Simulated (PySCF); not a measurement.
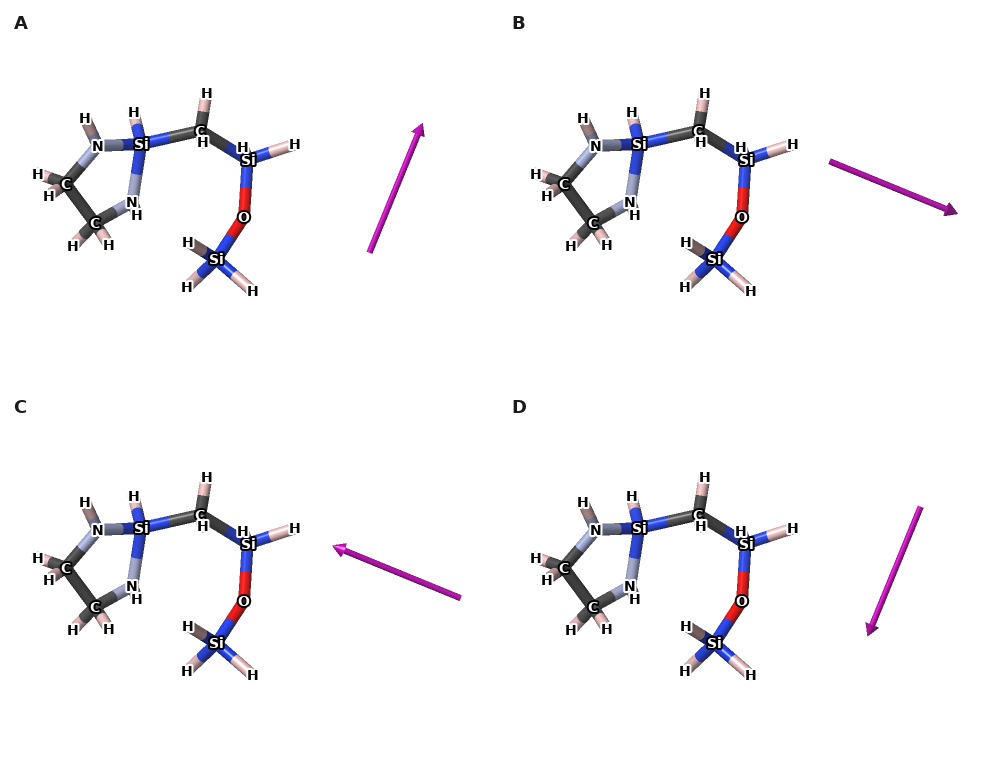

The same molecule four times, each with an arrow. The geometry was computed by an optimisation with PBE0-D3(BJ)/def2-SVP. No frequency run is at hand to confirm it as a minimum. Method: HF/pcSseg-1, gas phase (PySCF 2.14.0).

> Which arrow points along the dipole moment, from the negative to the positive end?

C. The dipole moment is 2.79 D.

The HF/pcSseg-1 NMR shielding run behind this (23 atoms in its input) needed 33 s of wall time on one thread (processor not recorded).
